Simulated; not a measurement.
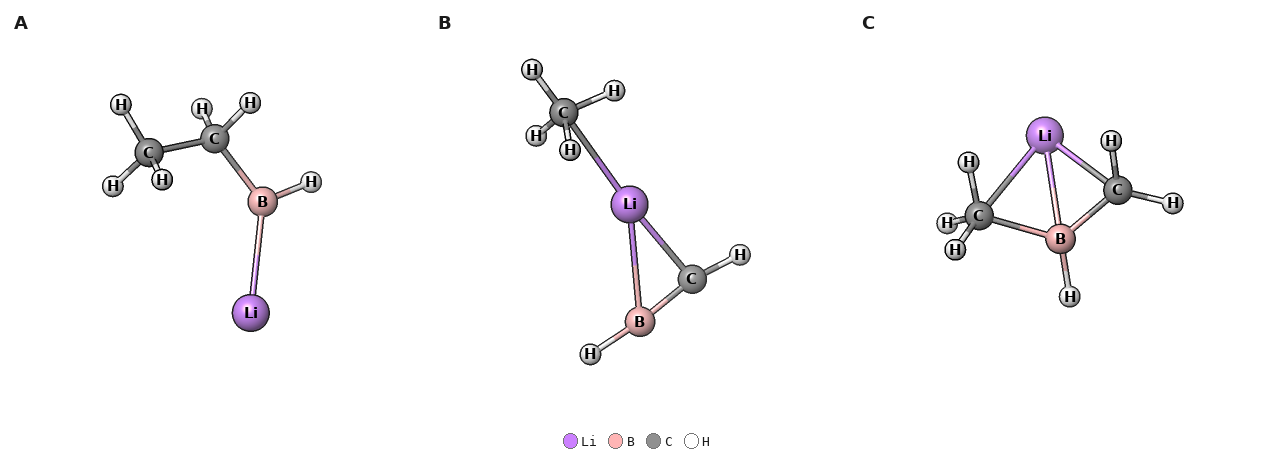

3 stationary structures of one formula. Geometries: PBE0-D4/def2-TZVP. Electronic energies: PBE0-D4/def2-TZVP, without zero-point energy. No frequency run is at hand to confirm each as a minimum. Each is one conformer, not always the lowest.

> Which structure is the most stable?

C is lowest; B lies 1.642 eV above it, A lies 1.957 eV above it.

Run times: 3 timed runs behind this (PBE0-D4/def2-TZVP; inputs of 10 atoms) took 17 to 41 s of wall time each, on 2 threads of Arm Neoverse V1. The hosts were shared with other jobs. The program was a development build.
